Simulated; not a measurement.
# Run report: AlN2H8Cl, geometry relaxation

- system: AlN2H8Cl
- method: RKS PBE0/def2-mTZVP

The input holds or restrains some coordinates. It belongs to a series of runs on one base structure; here: pulled along the bonds that form and break, towards end B. Figures and captions count atoms from 1; the log counts them from 0 in places.

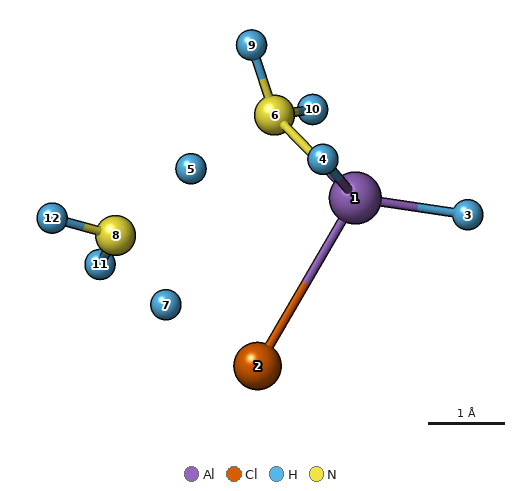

Fig. 1: The structure as given in the input (ball-and-stick view, seen at a tilt; atoms are numbered from 1 in the order of the input). Sticks mark near contacts. Bond lengths as drawn: Al–Cl 2.60 Å, Al–H 1.54 Å, Al–N 2.24 Å and H–N 1.01 Å.

**The input**
```yaml
crystal:
  periodic: [false, false, false]
  atoms:
    - { symbol: Al, position_ang: [-1.5184, -0.7705, -0.9508] }
    - { symbol: Cl, position_ang: [0.2296, 0.6116, -2.2917] }
    - { symbol: H, position_ang: [-1.673, -2.1661, -1.5922] }
    - { symbol: H, position_ang: [-2.7378, 0.16, -0.8103] }
    - { symbol: H, position_ang: [0.5938, 0.1411, 0.8272] }
    - { symbol: "N", position_ang: [-0.3313, -0.824, 0.9446] }
    - { symbol: H, position_ang: [1.0645, 1.0473, -0.8098] }
    - { symbol: "N", position_ang: [1.436, 1.1207, 0.4671] }
    - { symbol: H, position_ang: [-0.8714, -0.6116, 1.7763] }
    - { symbol: H, position_ang: [0.1725, -1.6886, 1.1141] }
    - { symbol: H, position_ang: [2.426, 0.9395, 0.5143] }
    - { symbol: H, position_ang: [1.2095, 2.0407, 0.8112] }
basis:
  gaussian: { orbitals: def2-mTZVP }
hamiltonian:
  xc: pbe0
relax:
  f_tol: 0.15
  max_steps: 25
  restrain:
    - { distance: [0, 5], at: 1.92, k: 30.0 }
    - { distance: [4, 7], at: 1.02, k: 30.0 }
    - { distance: [6, 1], at: 1.33, k: 30.0 }
    - { distance: [0, 1], at: 3.53, k: 30.0 }
    - { distance: [4, 5], at: 2.32, k: 30.0 }
    - { distance: [6, 7], at: 2.32, k: 30.0 }
output:
  orbitals: {}
```

Hardware: 2 threads of AMD EPYC (Zen 4), 16 GiB of memory available, shared host.

Command:
```bash
dft run input.yaml --threads 2 --pin off --max-ram 3072MiB --backend cpu --events-out ev --progress --plain --runs-dir out
```

**The program's output**
```
The last accepted step is kept in [file] (removed where the run ends without a failure and the disk answers)
Engine: dft, x86_64-unknown-linux-gnu
Functional definition: PBE0
  parameter a = 0.25
  parameter kappa = 0.804
  parameter beta = 0.06672455060314922
  exchange = (1 - a)*pbe_x(kappa = kappa, mu = beta*pi^2/3) + a*exact_x
  correlation = pbe_c(beta = beta)
1028 factors; integrals over basis functions are off by at most 6.2e-4 eV
mean field evaluation 1: about -22212.1515 eV, gradient 7.1e1 eV
mean field evaluation 2: about -22199.5996 eV, gradient 9.8e1 eV
mean field evaluation 4: about -22221.4002 eV, gradient 4.2e0 eV
mean field evaluation 8: about -22221.4787 eV, gradient 4.0e-2 eV
mean field evaluation 16: about -22221.4787 eV, gradient 1.8e-5 eV
mean field -22221.47866939 eV, -816.6242788409 hartree, gradient 1.8e-5 eV, S^2 0.000000; 0 other end points of the search recorded, 0 dependent functions left out
the calculation of the forces begins
reference -22221.47870489 eV, -816.6242801455 hartree; 26, 26 occupied and 80, 80 virtual orbitals, 1028 factors
relax step   1: F+E_penalty+E_count = -22221.47866939 eV  Δ(F+E_penalty+E_count) = +0.000e0 eV  max|allowed force component| = 3.330e0 eV/Å  E_restraint = 47.72126816 eV  max|allowed force component, restraints' pulls added| = 3.602e1 eV/Å  Δτ_max = 0.0000 Å  (25 SCF iters, accepted)
  distance Al 0 - N 5 = 2.2371 Å
  distance H 4 - N 7 = 1.3411 Å
  distance H 6 - Cl 1 = 1.7558 Å
  distance Al 0 - Cl 1 = 2.6007 Å
  distance H 4 - N 5 = 1.3420 Å
  distance H 6 - N 7 = 1.3319 Å
these checks for a lower state are left out or cut short: starts, cluster_reference, orbital_swaps, neighbouring_geometries, increment
1028 factors; integrals over basis functions are off by at most 6.5e-4 eV
mean field -22220.84376071 eV, -816.6009463774 hartree, gradient 1.5e-5 eV, S^2 0.000000; 0 other end points of the search recorded, 0 dependent functions left out
[... from here on the field's lines of each further geometry are left out, up to the last ...]
relax step   2: F+E_penalty+E_count = -22220.84376071 eV  Δ(F+E_penalty+E_count) = +6.349e-1 eV  max|allowed force component| = 2.239e0 eV/Å  E_restraint = 19.14223901 eV  max|allowed force component, restraints' pulls added| = 2.417e1 eV/Å  Δτ_max = 0.1940 Å  (34 SCF iters, accepted)
relax step   3: F+E_penalty+E_count = -22220.81570120 eV  Δ(F+E_penalty+E_count) = +2.806e-2 eV  max|allowed force component| = 2.071e0 eV/Å  E_restraint = 4.47972050 eV  max|allowed force component, restraints' pulls added| = 9.671e0 eV/Å  Δτ_max = 0.1947 Å  (34 SCF iters, accepted)
relax step   4: F+E_penalty+E_count = -22220.73929142 eV  Δ(F+E_penalty+E_count) = +7.641e-2 eV  max|allowed force component| = 1.216e0 eV/Å  E_restraint = 0.13604125 eV  max|allowed force component, restraints' pulls added| = 2.109e0 eV/Å  Δτ_max = 0.1932 Å  (28 SCF iters, accepted)
relax step   5: F+E_penalty+E_count = -22220.85530284 eV  Δ(F+E_penalty+E_count) = -1.160e-1 eV  max|allowed force component| = 1.251e0 eV/Å  E_restraint = 0.04224307 eV  max|allowed force component, restraints' pulls added| = 5.788e-1 eV/Å  Δτ_max = 0.1999 Å  (27 SCF iters, accepted)
relax step   6: F+E_penalty+E_count = -22220.87444036 eV  Δ(F+E_penalty+E_count) = -1.914e-2 eV  max|allowed force component| = 1.160e0 eV/Å  E_restraint = 0.03903708 eV  max|allowed force component, restraints' pulls added| = 3.789e-1 eV/Å  Δτ_max = 0.1488 Å  (30 SCF iters, accepted)
relax step   7: F+E_penalty+E_count = -22220.87120813 eV  Δ(F+E_penalty+E_count) = +3.232e-3 eV  max|allowed force component| = 1.092e0 eV/Å  E_restraint = 0.04408022 eV  max|allowed force component, restraints' pulls added| = 1.089e0 eV/Å  Δτ_max = 0.1926 Å  (28 SCF iters, rejected (line search))
the calculation of the forces begins
reference -22220.89473700 eV, -816.6028197213 hartree; 26, 26 occupied and 80, 80 virtual orbitals, 1028 factors
relax step   8: F+E_penalty+E_count = -22220.89470059 eV  Δ(F+E_penalty+E_count) = -2.026e-2 eV  max|allowed force component| = 1.194e0 eV/Å  E_restraint = 0.03732080 eV  max|allowed force component, restraints' pulls added| = 7.528e-2 eV/Å  Δτ_max = 0.0963 Å  (29 SCF iters, accepted)
```

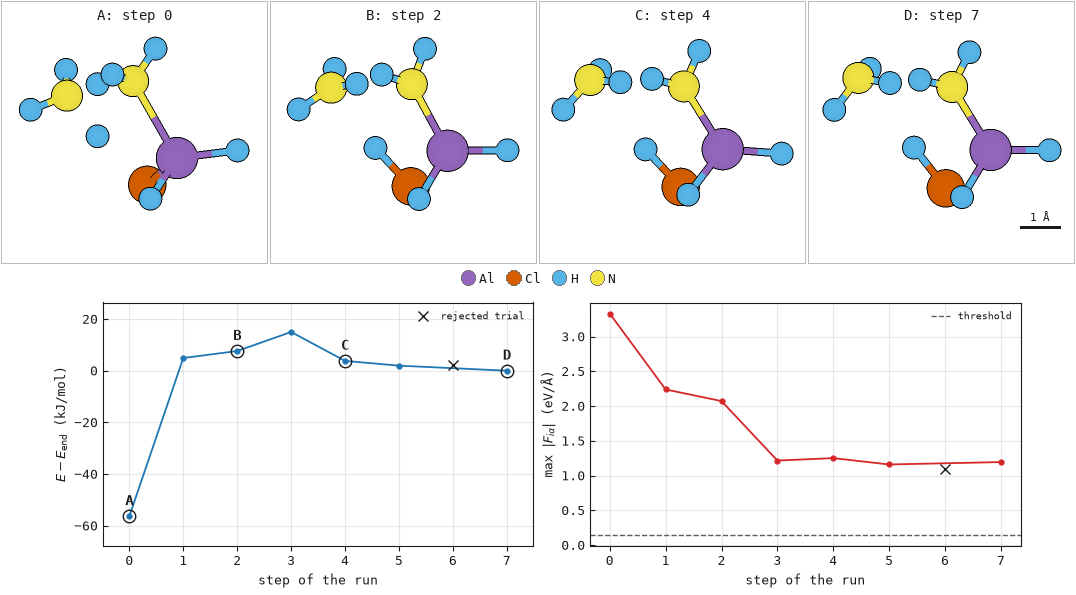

Fig. 2: Frames of the restrained relaxation (ball-and-stick view, seen at a tilt) above the curves, on which the letters mark them (the first geometry is step 0 here and step 1 in the log).

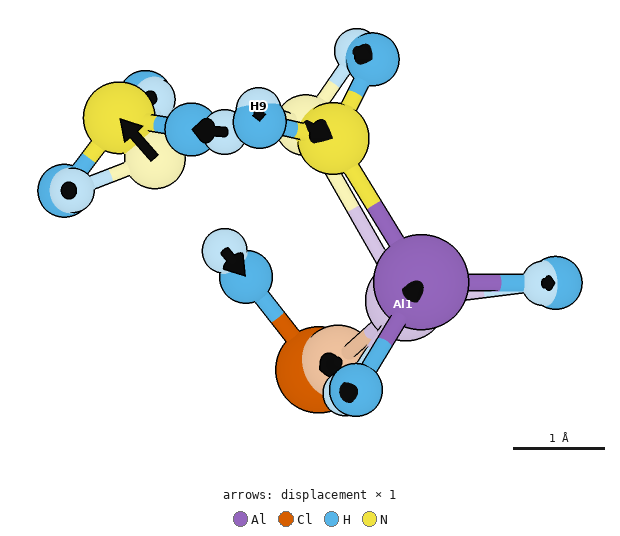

Fig. 3: Start (faint) and end (solid) with the displacements as black arrows, at true length (ball-and-stick view, seen at a tilt). The two geometries are laid on each other by the best rigid fit. N8 moves most after the best rigid fit: 0.60 Å. Largest moves by element: N 0.60 Å, H 0.55 Å, Al 0.54 Å, Cl 0.41 Å. Among the contacts that change: Al1–Cl2 2.601 → 3.526 Å, Cl2–H7 1.756 → 1.321 Å, Al1–N6 2.237 → 1.871 Å, H5–N8 1.341 → 1.019 Å. New bonds form: Cl2–H7 (1.76 → 1.32 Å), H5–N8 (1.34 → 1.02 Å). Among the angles that change: Al1–N6–H9 114.0° → 122.0°, Al1–N6–H10 115.2° → 122.1°, H3–Al1–H4 120.3° → 125.8°. Over 7 geometry steps the energy rises by 56.3 kJ/mol. Largest force component: 3.3 eV/Å at the start, 1.2 eV/Å at the end. The line search rejected the trial step at point 6 (counted from 0) and went back. (Atoms are counted from 1 in the order of the input.)

```
  distance Al 0 - N 5 = 1.8712 Å
  distance H 4 - N 7 = 1.0194 Å
  distance H 6 - Cl 1 = 1.3212 Å
  distance Al 0 - Cl 1 = 3.5262 Å
  distance H 4 - N 5 = 2.3185 Å
  distance H 6 - N 7 = 2.3169 Å
1028 factors; integrals over basis functions are off by at most 8.7e-4 eV
mean field -22220.89470059 eV, -816.6028183831 hartree, gradient 1.3e-5 eV, S^2 0.000000; 1 other end points of the search recorded, 0 dependent functions left out
the calculation of the forces begins
reference -22220.89473700 eV, -816.6028197213 hartree; 26, 26 occupied and 80, 80 virtual orbitals, 1028 factors
Total energy: -22220.89473700 eV, -816.6028197213 hartree
Atom 0 at    -1.822488    -1.096977    -0.652301 Å, force     0.908057     0.073330     1.173506 eV/Å
Atom 1 at     0.490111     0.893349    -2.420042 Å, force     0.029636    -0.045808     0.359869 eV/Å
Atom 2 at    -1.613178    -2.261877    -1.701326 Å, force     0.037888     0.004717    -0.000836 eV/Å
Atom 3 at    -2.970824    -0.008422    -0.692747 Å, force     0.017251     0.018426    -0.008951 eV/Å
Atom 4 at     1.004768     0.508176     0.818736 Å, force     0.023669     0.032063     0.060191 eV/Å
Atom 5 at    -0.705651    -1.056807     0.848473 Å, force    -0.794444     0.021756    -1.194265 eV/Å
Atom 6 at     1.009170     1.021587    -1.211855 Å, force    -0.072127     0.002068    -0.199417 eV/Å
Atom 7 at     1.712419     1.222497     0.986626 Å, force    -0.084240    -0.095470    -0.118878 eV/Å
Atom 8 at    -0.958508    -0.559311     1.692824 Å, force    -0.017354    -0.012054    -0.028064 eV/Å
Atom 9 at    -0.093445    -1.827562     1.083281 Å, force    -0.022340     0.009603    -0.014882 eV/Å
Atom 10 at     2.573248     1.019604     0.496545 Å, force    -0.018378    -0.000761    -0.010605 eV/Å
Atom 11 at     1.374380     2.145842     0.751787 Å, force    -0.007618    -0.007872    -0.017668 eV/Å
Dipole moment:     0.090416    -0.051677     0.203694 e Å
```

**Trajectory as extended XYZ (Å, eV, eV/Å), 8 frames, from step=1 to step=8**
```
12
Properties=species:S:1:pos:R:3:forces:R:3 step=1 energy=-22221.47867
Al   -1.5184   -0.7705   -0.9508    2.1478   0.6471   1.0851
Cl    0.2296    0.6116   -2.2917   -0.8993  -0.7711   0.6577
H    -1.6730   -2.1661   -1.5922    0.1927  -0.5494  -0.2143
H    -2.7378    0.1600   -0.8103   -0.3927   0.5018   0.2228
H     0.5938    0.1411    0.8272   -0.2738  -0.3135   0.0798
N    -0.3313   -0.8240    0.9446   -0.1206   1.0810  -1.8842
H     1.0645    1.0473   -0.8098    0.9741   0.3117   3.1838
N     1.4360    1.1207    0.4671   -1.7181  -1.0115  -3.3305
H    -0.8714   -0.6116    1.7763   -0.1320  -0.1057   0.0152
H     0.1725   -1.6886    1.1141   -0.1500  -0.1158  -0.0314
H     2.4260    0.9395    0.5143    0.2651   0.0699   0.1209
H     1.2095    2.0407    0.8112    0.1067   0.2556   0.0951
12
Properties=species:S:1:pos:R:3:forces:R:3 step=2 energy=-22220.84376
Al   -1.6026   -0.8658   -0.8043    1.9203   0.1400   1.9970
Cl    0.3784    0.7219   -2.3445   -0.0926  -0.2163   1.2411
H    -1.6725   -2.1789   -1.5951    0.1743  -0.5700  -0.4413
H    -2.7464    0.1666   -0.8052   -0.3321   0.5241   0.1200
H     0.7091    0.2635    0.8113    1.2783   1.3799  -0.0595
N    -0.4601   -0.9215    0.9034   -0.6790   0.4793  -1.5331
H     1.0008    1.0275   -0.9899    0.0543  -0.0847   0.5628
N     1.4534    1.1093    0.5830   -2.0234  -1.5207  -2.2387
H    -0.8795   -0.6184    1.7810   -0.1164  -0.1562  -0.2366
H     0.1667   -1.6981    1.1158   -0.4533  -0.0288  -0.2240
H     2.4390    0.9421    0.5231    0.3272  -0.1852   0.3724
H     1.2137    2.0520    0.8214   -0.0576   0.2386   0.4398
12
Properties=species:S:1:pos:R:3:forces:R:3 step=3 energy=-22220.81570
Al   -1.6743   -0.9494   -0.6922    1.2847  -0.0254   1.7977
Cl    0.4665    0.7946   -2.3981   -0.2543  -0.1921  -0.0031
H    -1.6696   -2.1872   -1.6053    0.1633  -0.4882  -0.4695
H    -2.7488    0.1736   -0.8051   -0.1721   0.3263   0.1322
H     0.8419    0.3883    0.8298   -1.5974  -1.8508   0.4905
N    -0.5922   -1.0284    0.8825   -0.4105   0.0034  -0.4711
H     0.9583    1.0248   -1.1800    0.2076   0.0608   0.5546
N     1.4814    1.1043    0.7172    1.5102   2.0715  -1.4920
H    -0.8813   -0.6196    1.7770   -0.0609  -0.0858  -0.5749
H     0.1580   -1.6981    1.1105   -0.7952   0.2176  -0.5037
H     2.4476    0.9389    0.5314    0.2587  -0.2222   0.2254
H     1.2124    2.0584    0.8323   -0.1342   0.1850   0.3139
12
Properties=species:S:1:pos:R:3:forces:R:3 step=4 energy=-22220.73929
Al   -1.7781   -1.0538   -0.6231    0.9375   0.0658   0.9845
Cl    0.4799    0.8368   -2.5373   -0.3234  -0.1885  -0.5172
H    -1.6549   -2.2283   -1.6587    0.0363  -0.1275  -0.0916
H    -2.7600    0.1801   -0.7782   -0.0519  -0.0598   0.1580
H     0.9316    0.4256    0.9636   -0.8457  -0.9123  -0.0099
N    -0.7328   -1.1536    0.9048   -0.0698   0.5427   0.2556
H     0.9740    1.0662   -1.3680    0.3099   0.1154   0.8670
N     1.5709    1.1610    0.8441    0.9105   1.2160  -0.5639
H    -0.8890   -0.5991    1.7658   -0.1151  -0.4377  -0.9090
H     0.0913   -1.7354    1.0916   -0.7102  -0.0011  -0.3803
H     2.5122    0.9865    0.5447   -0.0538  -0.0864   0.1136
H     1.2548    2.1140    0.8509   -0.0242  -0.1266   0.0933
12
Properties=species:S:1:pos:R:3:forces:R:3 step=5 energy=-22220.85530
Al   -1.8098   -1.1272   -0.6577    0.8428   0.5073   1.2510
Cl    0.5249    0.7978   -2.4639   -0.0363  -0.0439   0.2148
H    -1.6751   -2.2434   -1.7656    0.0519  -0.0627   0.0430
H    -2.8510    0.0792   -0.6316   -0.0057  -0.1723  -0.0789
H     0.9789    0.5018    0.8663   -0.0289  -0.0092  -0.1420
N    -0.7067   -1.0802    0.8525   -0.4395  -0.2556  -0.6121
H     0.9893    1.0312   -1.2544    0.0068   0.0029   0.0175
N     1.6793    1.2303    0.9433    0.0570   0.2595   0.0439
H    -0.9852   -0.5995    1.7115    0.0273  -0.1674  -0.4729
H    -0.0406   -1.8144    1.1023   -0.3471   0.2529  -0.1755
H     2.5597    1.0504    0.4834   -0.1674  -0.0331  -0.0268
H     1.3363    2.1743    0.8140    0.0389  -0.2784  -0.0621
12
Properties=species:S:1:pos:R:3:forces:R:3 step=6 energy=-22220.87444
Al   -1.8458   -1.1049   -0.6444    1.0145   0.1112   1.0512
Cl    0.5111    0.8262   -2.4162    0.0153  -0.0370   0.4320
H    -1.6551   -2.2539   -1.7103    0.0225  -0.0510  -0.0030
H    -2.9688    0.0037   -0.6823   -0.0477   0.0438   0.0193
H     1.0082    0.5380    0.7416    0.1676   0.1105   0.2399
N    -0.6826   -1.0493    0.8188   -0.8581  -0.0379  -1.1596
H     0.9486    0.9570   -1.1740   -0.0212   0.0415  -0.3274
N     1.7112    1.2383    0.9942   -0.3026  -0.3152  -0.0613
H    -0.9382   -0.5626    1.6685    0.0265   0.0014   0.0041
H    -0.0772   -1.8286    1.0471   -0.0299   0.0515  -0.0108
H     2.6000    1.0609    0.5504    0.0166   0.0095  -0.0975
H     1.3885    2.1754    0.8065   -0.0033   0.0719  -0.0869
12
Properties=species:S:1:pos:R:3:forces:R:3 step=7 energy=-22220.87121 accepted=F
Al   -1.8624   -1.1009   -0.6505    1.0922   0.0302   1.0440
Cl    0.5039    0.8422   -2.3939    0.1420   0.0381   0.5336
H    -1.6570   -2.2725   -1.6917   -0.0076  -0.0095  -0.0219
H    -3.0047   -0.0104   -0.6929   -0.0111   0.0423   0.0223
H     1.0192    0.5052    0.9311    0.6365   0.6901  -0.1108
N    -0.6905   -1.0613    0.8070   -0.8714   0.0743  -1.0577
H     1.0495    1.0437   -1.1973   -0.2230  -0.1149  -0.3653
N     1.7326    1.2590    1.0035   -0.5437  -0.4903  -0.2042
H    -0.9284   -0.5601    1.6528   -0.0292  -0.0365   0.0424
H    -0.0977   -1.8490    1.0364   -0.0319   0.0147  -0.0249
H     2.5721    1.0443    0.4773   -0.1200  -0.0808   0.0724
H     1.3633    2.1599    0.7183   -0.0327  -0.1577   0.0700
12
Properties=species:S:1:pos:R:3:forces:R:3 step=8 energy=-22220.89470
Al   -1.8225   -1.0970   -0.6523    0.9081   0.0733   1.1735
Cl    0.4901    0.8933   -2.4200    0.0296  -0.0458   0.3599
H    -1.6132   -2.2619   -1.7013    0.0379   0.0047  -0.0008
H    -2.9708   -0.0084   -0.6927    0.0173   0.0184  -0.0090
H     1.0048    0.5082    0.8187    0.0237   0.0321   0.0602
N    -0.7057   -1.0568    0.8485   -0.7944   0.0218  -1.1943
H     1.0092    1.0216   -1.2119   -0.0721   0.0021  -0.1994
N     1.7124    1.2225    0.9866   -0.0842  -0.0955  -0.1189
H    -0.9585   -0.5593    1.6928   -0.0174  -0.0121  -0.0281
H    -0.0934   -1.8276    1.0833   -0.0223   0.0096  -0.0149
H     2.5732    1.0196    0.4965   -0.0184  -0.0008  -0.0106
H     1.3744    2.1458    0.7518   -0.0076  -0.0079  -0.0177
```

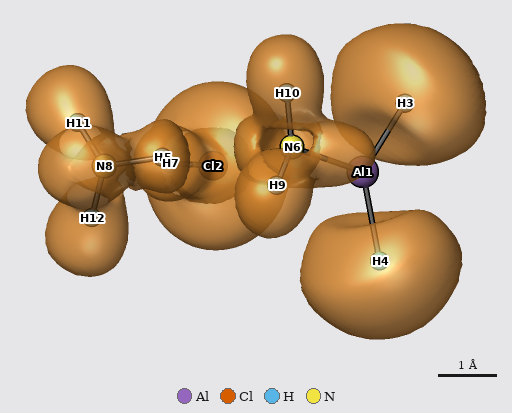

Fig. 4: Isosurface of the electron localisation function at 0.75 (orange), seen from the side. Core shells and regions of very low density are left out. Along the contacts the grid gives the following. Al–N (1.87 Å): the ELF peaks at about 0.90 in the valence shell of N, 0.7 Å from its nucleus, and is about 0.70 at the midpoint.

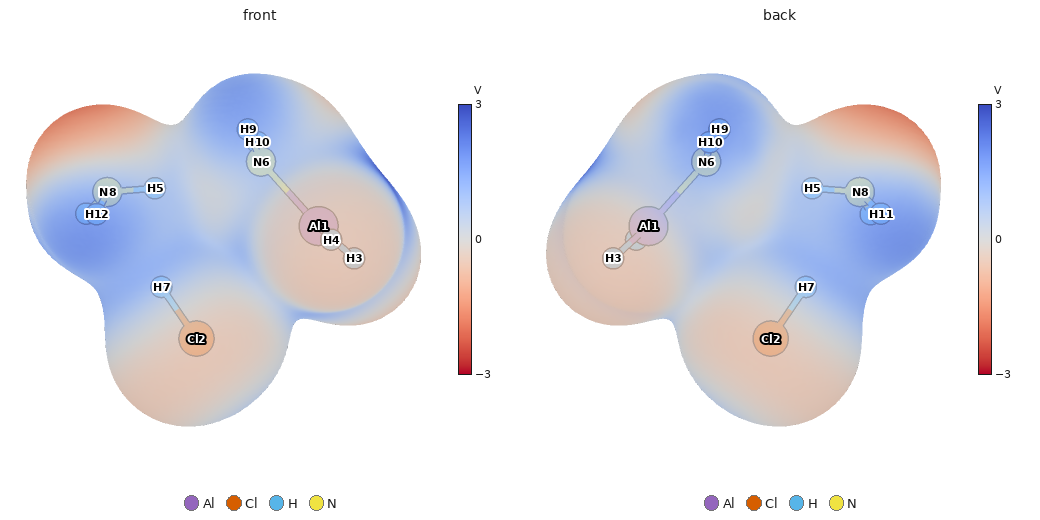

Fig. 5: The molecular electrostatic potential painted on the density surface at 0.002 e/bohr³, seen face on and from behind; red is negative and blue positive.

**Results in brief**

```json
{"quantity": "outcome", "value": "converged under the restraints of the input"}
{"quantity": "total energy", "value": "−22220.8947 eV"}
{"quantity": "mean-field energy", "value": "−22220.8947 eV"}
{"quantity": "largest force (length of the vector) at the end, held atoms and coordinates included", "value": "1.486 eV/Å"}
{"quantity": "wall time", "value": "15 s (CPU time 29 s)"}
{"quantity": "peak memory", "value": "0.24 GiB"}
```
